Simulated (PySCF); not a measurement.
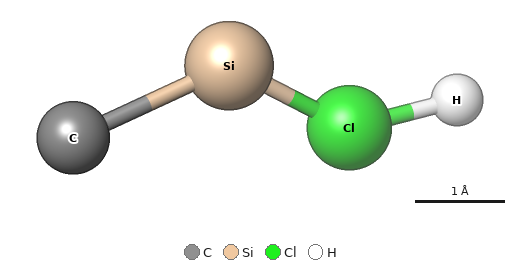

**Figure 1.** The starting structure (ball-and-stick view, seen at a tilt).

**Geometry relaxation of CHClSi**

System: CHClSi.
Method: RKS PBE-D4/def2-SVP, density fitting (PySCF 2.14.0).

What the program printed:
```
relax step 1: E = -21422.883642 eV, largest force component 21.1104 eV/A
relax step 2: E = -21425.454184 eV, largest force component 11.7340 eV/A
relax step 3: E = -21427.631890 eV, largest force component 4.2215 eV/A
relax step 4: E = -21427.768528 eV, largest force component 5.9627 eV/A
relax step 5: E = -21428.422091 eV, largest force component 1.5034 eV/A
relax step 6: E = -21428.508133 eV, largest force component 1.1579 eV/A
relax step 7: E = -21428.628452 eV, largest force component 0.2728 eV/A
relax step 8: E = -21428.652087 eV, largest force component 0.2565 eV/A
relax step 9: E = -21428.660323 eV, largest force component 0.6562 eV/A
relax step 10: E = -21428.660310 eV, largest force component 0.5843 eV/A
relax step 11: E = -21427.515720 eV, largest force component 3.6029 eV/A
relax step 12: E = -21428.665952 eV, largest force component 0.3060 eV/A
relax step 13: E = -21428.670293 eV, largest force component 0.6815 eV/A
relax step 14: E = -21428.680535 eV, largest force component 0.4829 eV/A
relax step 15: E = -21428.682895 eV, largest force component 0.3861 eV/A
relax step 16: E = -21428.687773 eV, largest force component 0.3680 eV/A
relax step 17: E = -21428.691003 eV, largest force component 0.3390 eV/A
relax step 18: E = -21428.701845 eV, largest force component 0.5128 eV/A
relax step 19: E = -21428.714925 eV, largest force component 0.2629 eV/A
relax step 20: E = -21428.725363 eV, largest force component 0.5045 eV/A
relax step 21: E = -21428.734136 eV, largest force component 0.1197 eV/A
relax step 22: E = -21428.744401 eV, largest force component 0.2400 eV/A
relax step 23: E = -21428.743499 eV, largest force component 0.7852 eV/A
relax step 24: E = -21428.755994 eV, largest force component 0.2090 eV/A
relax step 25: E = -21428.758885 eV, largest force component 0.3171 eV/A
relax step 26: E = -21428.764935 eV, largest force component 0.2141 eV/A
relax step 27: E = -21428.768312 eV, largest force component 0.2353 eV/A
relax step 28: E = -21428.775527 eV, largest force component 0.1723 eV/A
relax step 29: E = -21428.771580 eV, largest force component 0.6077 eV/A
relax step 30: E = -21428.781500 eV, largest force component 0.1196 eV/A
relax step 31: E = -21428.784923 eV, largest force component 0.0920 eV/A
relax step 32: E = -21428.783516 eV, largest force component 0.4538 eV/A
relax step 33: E = -21428.787340 eV, largest force component 0.0589 eV/A
relax step 34: E = -21428.788544 eV, largest force component 0.0848 eV/A
relax step 35: E = -21428.789847 eV, largest force component 0.3692 eV/A
relax step 36: E = -21428.791997 eV, largest force component 0.0765 eV/A
relax step 37: E = -21428.793191 eV, largest force component 0.0944 eV/A
relax step 38: E = -21428.793806 eV, largest force component 0.3284 eV/A
relax step 39: E = -21428.795489 eV, largest force component 0.0210 eV/A
```

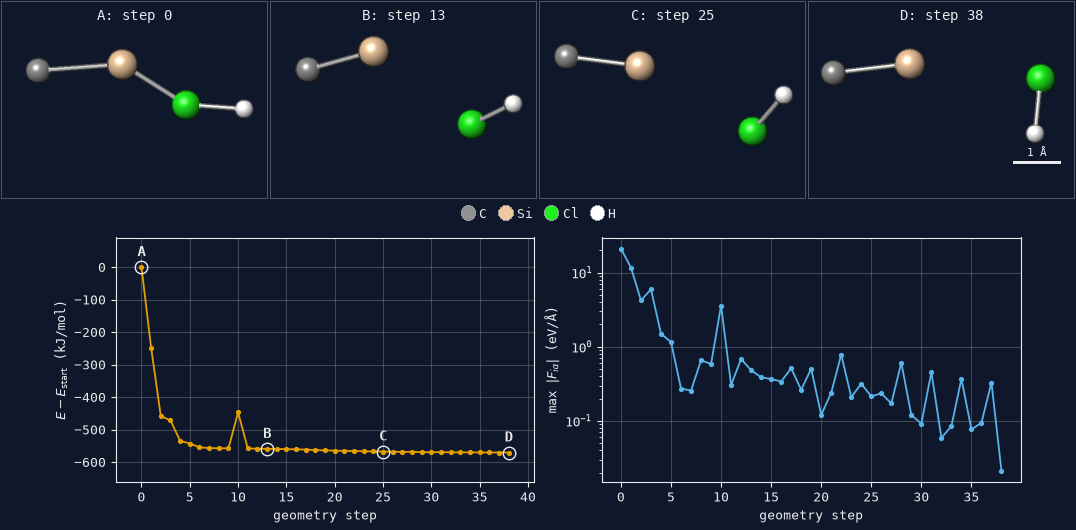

**Figure 2.** Frames of the relaxation (ball-and-stick view, seen at a tilt) above the curves, on which the letters mark them (the first geometry is step 0 here and step 1 in the log).

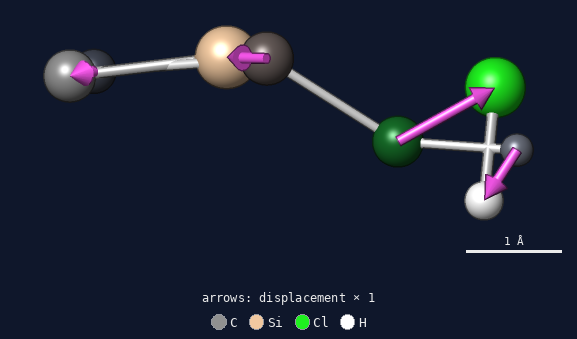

**Figure 3.** Start (faint) and end (solid) with the displacements as pink arrows, at true length (ball-and-stick view, seen at a tilt). The two geometries are laid on each other by the best rigid fit. The atom that moves furthest after the best rigid fit is Cl3 (1.17 Å). By element the largest moves are Cl 1.17 Å, H 0.65 Å, Si 0.61 Å, C 0.37 Å. Distances before and after: Si2–Cl3 1.652 → 2.857 Å, C1–Si2 2.026 → 1.671 Å, Cl3–H4 1.330 → 1.303 Å. Bonds break: Si2–Cl3 (1.65 → 2.86 Å). After 38 geometry steps the energy has fallen by 570.4 kJ/mol. Largest force component: 21 eV/Å at the start, 0.021 eV/Å at the end. (Atoms are counted from 1 in the order of the input.)

```
Total energy -21428.795489 eV, <S^2> 0.0000
```

Trajectory as extended XYZ (Å, eV, eV/Å), 39 frames, from step=1 to step=39:
```
4
Properties=species:S:1:pos:R:3:forces:R:3 step=1 energy=-21422.88364
C    -0.1539   -2.3398   -0.5832   -0.7282   4.0998   1.2428
Si   -0.5810   -0.4502    0.0103  -13.1006 -21.1104  -2.5576
Cl    0.3883    0.8808    0.1388   15.1498  14.0876   0.2513
H     0.3367    2.1637    0.4860   -1.3208   2.9226   1.0639
4
Properties=species:S:1:pos:R:3:forces:R:3 step=2 energy=-21425.45418
C    -0.1878   -2.1512   -0.5259    0.2232  -0.7728  -0.2530
Si   -0.5871   -0.5787   -0.0222  -10.4742 -11.0243  -0.5106
Cl    0.5054    0.7383    0.0748   10.6386  11.7340   0.6596
H     0.2595    2.2461    0.5252   -0.3878   0.0630   0.1048
4
Properties=species:S:1:pos:R:3:forces:R:3 step=3 energy=-21427.63189
C    -0.2788   -2.2468   -0.5302   -0.2572   1.5455   0.4642
Si   -0.7308   -0.5928    0.0059   -2.7529  -4.2215  -0.4854
Cl    0.6496    0.7968    0.0584    3.0002   3.4482   0.2249
H     0.3500    2.2972    0.5180    0.0099  -0.7726  -0.2039
4
Properties=species:S:1:pos:R:3:forces:R:3 step=4 energy=-21427.76853
C    -0.3757   -1.9945   -0.4420    1.8911  -5.9627  -1.9797
Si   -0.8738   -0.5847    0.0374   -3.7361   4.1711   1.9213
Cl    0.7319    0.8151    0.0464    2.2281  -0.2185  -0.5511
H     0.5075    2.0183    0.4100   -0.3831   2.0102   0.6094
4
Properties=species:S:1:pos:R:3:forces:R:3 step=5 energy=-21428.42209
C    -0.3521   -2.1196   -0.4755    0.0818  -0.1835  -0.0652
Si   -0.9488   -0.5765    0.0477   -1.0004  -0.5080   0.0809
Cl    0.7555    0.8018    0.0423    0.8372   1.5034   0.2113
H     0.5355    2.1484    0.4370    0.0809  -0.8119  -0.2272
4
Properties=species:S:1:pos:R:3:forces:R:3 step=6 energy=-21428.50813
C    -0.2810   -2.1051   -0.4743   -0.2529   0.5879   0.1806
Si   -1.0331   -0.5562    0.0153   -0.5432  -1.0434  -0.1700
Cl    0.7587    0.8416    0.0839    1.1579  -0.4666  -0.2971
H     0.5438    2.0738    0.4253   -0.3616   0.9220   0.2859
4
Properties=species:S:1:pos:R:3:forces:R:3 step=7 energy=-21428.62845
C    -0.6229   -2.1016   -0.3993   -0.1148   0.1722   0.0387
Si   -1.1535   -0.4613   -0.0442   -0.0683  -0.2728  -0.0487
Cl    0.9509    0.7654    0.0976    0.2534   0.2449   0.0407
H     0.8134    2.0516    0.3944   -0.0705  -0.1446  -0.0301
4
Properties=species:S:1:pos:R:3:forces:R:3 step=8 energy=-21428.65209
C    -0.8305   -2.0564   -0.5437   -0.1225   0.2025   0.0707
Si   -1.1855   -0.4219   -0.0279    0.0500  -0.2565  -0.0802
Cl    1.0555    0.7421    0.1225    0.1648  -0.1485  -0.0590
H     0.9459    1.9864    0.5050   -0.0922   0.2024   0.0686
4
Properties=species:S:1:pos:R:3:forces:R:3 step=9 energy=-21428.66032
C    -1.0325   -2.0307   -0.6323   -0.1081   0.6562   0.2600
Si   -1.1872   -0.3914    0.0008    0.1226  -0.6479  -0.2591
Cl    1.1598    0.7216    0.1201    0.0427   0.0808   0.0233
H     1.0435    1.9485    0.5737   -0.0570  -0.0897  -0.0246
4
Properties=species:S:1:pos:R:3:forces:R:3 step=10 energy=-21428.66031
C    -1.1055   -2.0465   -0.5230   -0.1327   0.5702   0.0897
Si   -1.2052   -0.3236   -0.2175    0.2936  -0.5843  -0.0770
Cl    1.2982    0.6922    0.2245   -0.2569   0.3135   0.0752
H     0.9951    1.9216    0.5830    0.0956  -0.2995  -0.0878
4
Properties=species:S:1:pos:R:3:forces:R:3 step=11 energy=-21427.51572
C    -0.9617   -1.9983   -0.6331    0.9996  -3.6029  -1.4793
Si   -1.1000   -0.4288   -0.0263   -2.3170   3.5370   1.6172
Cl    1.2517    0.7455    0.1219    1.1044   1.3128   0.3405
H     0.7920    1.9231    0.6026    0.2131  -1.2472  -0.4786
4
Properties=species:S:1:pos:R:3:forces:R:3 step=12 energy=-21428.66595
C    -1.0179   -1.9625   -0.7425   -0.1220   0.2535   0.1739
Si   -1.1402   -0.4425    0.1143    0.1938  -0.3060  -0.2201
Cl    1.2352    0.7495    0.0757   -0.1519   0.1605   0.1058
H     0.9052    1.8967    0.6157    0.0804  -0.1076  -0.0593
4
Properties=species:S:1:pos:R:3:forces:R:3 step=13 energy=-21428.67029
C    -1.0728   -2.0248   -0.5565   -0.1264   0.1839   0.0614
Si   -1.1935   -0.3710   -0.0555    0.1774  -0.2358  -0.0793
Cl    1.2375    0.7199    0.1468    0.0810  -0.6291  -0.1999
H     1.0122    1.9224    0.5314   -0.1316   0.6815   0.2179
4
Properties=species:S:1:pos:R:3:forces:R:3 step=14 energy=-21428.68053
C    -1.1607   -2.0265   -0.5539   -0.1033   0.4543   0.1263
Si   -1.1846   -0.3490   -0.0912    0.2053  -0.4829  -0.1358
Cl    1.3011    0.7051    0.1624   -0.0967  -0.0496  -0.0144
H     1.0295    1.9172    0.5527   -0.0049   0.0781   0.0241
4
Properties=species:S:1:pos:R:3:forces:R:3 step=15 energy=-21428.68290
C    -1.1620   -1.9868   -0.6527   -0.1114   0.2305   0.1072
Si   -1.1530   -0.3837   -0.0056    0.1988  -0.2882  -0.1408
Cl    1.3211    0.7152    0.1296   -0.2301   0.3861   0.1681
H     0.9866    1.9002    0.5993    0.1427  -0.3279  -0.1350
4
Properties=species:S:1:pos:R:3:forces:R:3 step=16 energy=-21428.68777
C    -1.1817   -1.9964   -0.6163   -0.0947   0.3250   0.1376
Si   -1.1586   -0.3792    0.0053    0.1686  -0.3680  -0.1635
Cl    1.3074    0.7143    0.1174   -0.0967   0.0452   0.0277
H     1.0277    1.9099    0.5600    0.0228  -0.0019  -0.0024
4
Properties=species:S:1:pos:R:3:forces:R:3 step=17 energy=-21428.69100
C    -1.2080   -1.9928   -0.6148   -0.0944   0.2963   0.1166
Si   -1.1638   -0.3681   -0.0278    0.1714  -0.3390  -0.1392
Cl    1.3201    0.7076    0.1341   -0.0802  -0.0244  -0.0008
H     1.0483    1.9063    0.5650    0.0034   0.0672   0.0230
4
Properties=species:S:1:pos:R:3:forces:R:3 step=18 energy=-21428.70184
C    -1.3792   -1.9626   -0.6395   -0.0173   0.5023   0.1634
Si   -1.1602   -0.3347   -0.1138    0.1205  -0.5128  -0.1684
Cl    1.3962    0.6802    0.1763   -0.0504  -0.2242  -0.0750
H     1.1574    1.8853    0.5875   -0.0525   0.2346   0.0801
4
Properties=species:S:1:pos:R:3:forces:R:3 step=19 energy=-21428.71493
C    -1.4640   -1.9214   -0.6815   -0.0942   0.0218   0.0017
Si   -1.1620   -0.3276   -0.1922    0.1737  -0.0428  -0.0038
Cl    1.4199    0.6568    0.2273   -0.0201  -0.2420  -0.0802
H     1.2377    1.8786    0.6148   -0.0597   0.2629   0.0824
4
Properties=species:S:1:pos:R:3:forces:R:3 step=20 energy=-21428.72536
C    -1.6641   -1.8817   -0.6725    0.1158   0.5045   0.1497
Si   -1.1304   -0.3302   -0.2009   -0.0326  -0.4802  -0.1384
Cl    1.4811    0.6344    0.2244   -0.0153  -0.1166  -0.0335
H     1.3590    1.8828    0.5678   -0.0679   0.0923   0.0219
4
Properties=species:S:1:pos:R:3:forces:R:3 step=21 energy=-21428.73414
C    -1.6460   -1.8847   -0.6365   -0.0170   0.1197   0.0394
Si   -1.1045   -0.3609   -0.1399    0.0355  -0.1196  -0.0419
Cl    1.4593    0.6480    0.1838    0.0386   0.0035   0.0044
H     1.3315    1.9071    0.5007   -0.0569  -0.0034  -0.0019
4
Properties=species:S:1:pos:R:3:forces:R:3 step=22 energy=-21428.74440
C    -1.7305   -1.8581   -0.6082    0.0673   0.2386   0.0836
Si   -1.0458   -0.3919   -0.1073   -0.0757  -0.2400  -0.0879
Cl    1.5041    0.6556    0.1639    0.0587   0.0389   0.0132
H     1.3164    1.9208    0.4249   -0.0502  -0.0379  -0.0088
4
Properties=species:S:1:pos:R:3:forces:R:3 step=23 energy=-21428.74350
C    -1.8376   -1.8048   -0.5898    0.3522   0.5663   0.1991
Si   -0.9193   -0.4514   -0.1101   -0.3463  -0.5830  -0.2042
Cl    1.6227    0.6743    0.1877   -0.2806   0.7852   0.1036
H     1.1816    1.9227    0.3446    0.2751  -0.7687  -0.0985
4
Properties=species:S:1:pos:R:3:forces:R:3 step=24 energy=-21428.75599
C    -1.7415   -1.8186   -0.6598   -0.1743  -0.2090  -0.0767
Si   -0.9777   -0.4215   -0.1446    0.1593   0.1729   0.0638
Cl    1.5645    0.6736    0.2023    0.0116   0.0692   0.0220
H     1.2013    1.9016    0.4505    0.0032  -0.0332  -0.0084
4
Properties=species:S:1:pos:R:3:forces:R:3 step=25 energy=-21428.75888
C    -1.8244   -1.7741   -0.7350    0.1575   0.3121   0.1261
Si   -0.9637   -0.4248   -0.1844   -0.1471  -0.3171  -0.1296
Cl    1.5933    0.6611    0.2411    0.0754  -0.2070  -0.0394
H     1.2453    1.8802    0.5068   -0.0863   0.2118   0.0432
4
Properties=species:S:1:pos:R:3:forces:R:3 step=26 energy=-21428.76493
C    -1.8343   -1.7588   -0.7502    0.0898   0.1995   0.0766
Si   -0.9322   -0.4372   -0.2180   -0.0707  -0.2141  -0.0811
Cl    1.6204    0.6655    0.2742   -0.0538   0.1168   0.0266
H     1.1929    1.8753    0.5203    0.0343  -0.1021  -0.0224
4
Properties=species:S:1:pos:R:3:forces:R:3 step=27 energy=-21428.76831
C    -1.8611   -1.7302   -0.7904    0.0865   0.1760   0.0663
Si   -0.8990   -0.4519   -0.2662   -0.0646  -0.1925  -0.0696
Cl    1.6399    0.6685    0.3149   -0.1155   0.2353   0.0457
H     1.1635    1.8672    0.5483    0.0937  -0.2185  -0.0429
4
Properties=species:S:1:pos:R:3:forces:R:3 step=28 energy=-21428.77553
C    -1.9058   -1.6833   -0.8478    0.0120   0.0622   0.0174
Si   -0.8459   -0.4803   -0.3584    0.0024  -0.0761  -0.0181
Cl    1.6503    0.6715    0.3858   -0.0822   0.1723   0.0276
H     1.1437    1.8607    0.5886    0.0678  -0.1582  -0.0268
4
Properties=species:S:1:pos:R:3:forces:R:3 step=29 energy=-21428.77158
C    -1.9864   -1.6108   -0.9167    0.6077   0.5524   0.2388
Si   -0.7575   -0.5376   -0.4423   -0.5839  -0.5465  -0.2307
Cl    1.6669    0.6790    0.4712   -0.0617   0.0997   0.0084
H     1.1145    1.8516    0.6338    0.0382  -0.1058  -0.0164
4
Properties=species:S:1:pos:R:3:forces:R:3 step=30 energy=-21428.78150
C    -1.9343   -1.6315   -0.8900   -0.1196  -0.0794  -0.0425
Si   -0.7650   -0.5405   -0.4144    0.0891   0.0552   0.0304
Cl    1.6338    0.6899    0.4506    0.0888  -0.0679   0.0017
H     1.0979    1.8610    0.6202   -0.0578   0.0923   0.0106
4
Properties=species:S:1:pos:R:3:forces:R:3 step=31 energy=-21428.78492
C    -1.9464   -1.6001   -0.9411   -0.0028   0.0270   0.0032
Si   -0.7259   -0.5598   -0.4678    0.0028  -0.0391  -0.0049
Cl    1.6491    0.6961    0.5034   -0.0335   0.0920   0.0133
H     1.0598    1.8495    0.6665    0.0337  -0.0801  -0.0115
4
Properties=species:S:1:pos:R:3:forces:R:3 step=32 energy=-21428.78352
C    -1.9710   -1.5433   -1.0023    0.4538   0.3321   0.1616
Si   -0.6354   -0.6235   -0.5329   -0.4317  -0.3257  -0.1518
Cl    1.6513    0.7145    0.5822   -0.1356   0.2018   0.0154
H     0.9914    1.8388    0.7176    0.1132  -0.2082  -0.0254
4
Properties=species:S:1:pos:R:3:forces:R:3 step=33 energy=-21428.78734
C    -1.9532   -1.5709   -0.9809    0.0382   0.0547   0.0168
Si   -0.6834   -0.5899   -0.5077   -0.0301  -0.0589  -0.0140
Cl    1.6467    0.7051    0.5495   -0.0260   0.0551   0.0048
H     1.0264    1.8418    0.7054    0.0176  -0.0510  -0.0077
4
Properties=species:S:1:pos:R:3:forces:R:3 step=34 energy=-21428.78854
C    -1.9497   -1.5585   -0.9934    0.0367   0.0501   0.0156
Si   -0.6581   -0.6098   -0.5145   -0.0343  -0.0565  -0.0154
Cl    1.6415    0.7142    0.5631   -0.0368   0.0848   0.0109
H     0.9994    1.8406    0.7145    0.0343  -0.0784  -0.0113
4
Properties=species:S:1:pos:R:3:forces:R:3 step=35 energy=-21428.78985
C    -1.9474   -1.4988   -1.0545    0.3692   0.2270   0.1322
Si   -0.5509   -0.6963   -0.5636   -0.3589  -0.2197  -0.1248
Cl    1.6200    0.7478    0.6322   -0.0364   0.0640   0.0057
H     0.9063    1.8326    0.7617    0.0266  -0.0710  -0.0126
4
Properties=species:S:1:pos:R:3:forces:R:3 step=36 energy=-21428.79200
C    -1.9350   -1.5169   -1.0368    0.0241   0.0322   0.0099
Si   -0.5767   -0.6748   -0.5472   -0.0273  -0.0366  -0.0103
Cl    1.6228    0.7438    0.6111   -0.0267   0.0765   0.0124
H     0.9200    1.8347    0.7503    0.0302  -0.0717  -0.0117
4
Properties=species:S:1:pos:R:3:forces:R:3 step=37 energy=-21428.79319
C    -1.9243   -1.4972   -1.0575    0.0257   0.0302   0.0101
Si   -0.5397   -0.7026   -0.5625   -0.0244  -0.0302  -0.0072
Cl    1.6152    0.7589    0.6354   -0.0469   0.0944   0.0129
H     0.8826    1.8315    0.7716    0.0460  -0.0942  -0.0153
4
Properties=species:S:1:pos:R:3:forces:R:3 step=38 energy=-21428.79381
C    -1.8963   -1.4475   -1.0816    0.3284   0.1569   0.1146
Si   -0.4301   -0.7966   -0.5735   -0.3277  -0.1467  -0.1095
Cl    1.5811    0.8059    0.6699    0.0117   0.0177   0.0068
H     0.7854    1.8316    0.7844   -0.0124  -0.0277  -0.0119
4
Properties=species:S:1:pos:R:3:forces:R:3 step=39 energy=-21428.79549
C    -1.8957   -1.4628   -1.0728    0.0080   0.0147   0.0029
Si   -0.4619   -0.7684   -0.5678   -0.0159  -0.0141  -0.0032
Cl    1.5904    0.7964    0.6569    0.0210   0.0196   0.0096
H     0.8080    1.8306    0.7822   -0.0131  -0.0202  -0.0092
```

This output came from the following input.

Input:
```python
import json, numpy as np
from pyscf import gto, scf, dft, mp, cc
EV, BOHR = 27.211386245988, 0.529177210903
mol = gto.M(atom="""
C -0.153930 -2.339794 -0.583245
Si -0.581045 -0.450205 0.010294
Cl 0.388262 0.880822 0.138786
H 0.336738 2.163653 0.486049
""", basis="def2-svp", charge=0, spin=0, max_memory=4335, verbose=0)
def mean_field(mol, dm=None):
    mf = dft.RKS(mol, xc="pbe").density_fit()
    mf.conv_tol = 1e-9; mf.grids.level = 4
    mf.kernel(dm0=dm)
    if not mf.converged: mf = mf.newton().run(mf.mo_coeff, mf.mo_occ)
    assert mf.converged
    return mf
def d4(mol):
    from pyscf.dispersion.dftd4 import DFTD4Dispersion
    real = gto.M(atom=[(mol.atom_pure_symbol(i), mol.atom_coord(i)) for i in range(4)], unit='B', charge=mol.charge, spin=None, basis='def2-svp', verbose=0)
    r = DFTD4Dispersion(real, xc="pbe", atm=True).get_dispersion(grad=True); return r["energy"], r["gradient"]
def energy_and_gradient(mol, dm=None):
    mf = mean_field(mol, dm); e, g = d4(mol)
    return mf, (mf.e_tot + e) * EV, (mf.nuc_grad_method().kernel()[:4] + g) * EV / BOHR
out = {}
# rational-function steps on a BFGS-updated Hessian; the first Hessian (eV/A^2) comes from GFN2-xTB
H = np.load("h0.npy"); x = mol.atom_coords(unit="A").ravel(); dm = old = None; trust = 0.2; steps = []
for it in range(90):
    mol.set_geom_(x.reshape(-1, 3), unit="A"); mf, e, g = energy_and_gradient(mol, dm); g = g.ravel(); dm = mf.make_rdm1()
    print(f"relax step {it + 1}: E = {e:.6f} eV, largest force component {abs(g).max():.4f} eV/A", flush=True); steps.append([e, x.reshape(-1, 3).tolist(), (-g).reshape(-1, 3).tolist()])
    if abs(g).max() < 0.03: out['converged'] = True; break
    if old is not None:
        s, z = x - old[0], g - old[1]
        if s @ z > 1e-8: H = H + np.outer(z, z) / (s @ z) - np.outer(H @ s, H @ s) / (s @ H @ s)
        trust = max(0.03, trust / 2) if e > old[2] + 1e-4 else min(0.35, trust * 1.3)
    w, V = np.linalg.eigh(H); w = np.maximum(abs(w), 0.08); f = V.T @ g; M = np.diag(np.append(w, 0.0)); M[-1, :-1] = M[:-1, -1] = f
    dx = V @ (-f / (w - np.linalg.eigvalsh(M)[0])); big = np.linalg.norm(dx.reshape(-1, 3), axis=1).max(); dx *= min(1, trust / big)
    old = (x, g, e); x = x + dx
out.update(energy=e, forces=steps[-1][2], positions=steps[-1][1], steps=steps)
out['s2'] = mf.spin_square()[0]; out['nelec'] = mol.nelec
print(f"Total energy {out['energy']:.6f} eV, <S^2> {out['s2']:.4f}")
json.dump(out, open("out.json", "w"), default=float)
```

Launched with:
```bash
OMP_NUM_THREADS=2 python run.py
```

Results in brief:

```json
{"quantity": "outcome", "value": "converged"}
{"quantity": "total energy", "value": "−21428.7955 eV"}
{"quantity": "largest force (length of the vector) at the end", "value": "0.030 eV/Å"}
{"quantity": "hardware", "value": "2 threads of Arm Neoverse V1, 23 GiB of memory available, shared host"}
{"quantity": "wall time", "value": "5.1 min (CPU time 9.8 min)"}
{"quantity": "peak memory", "value": "0.58 GiB"}
```
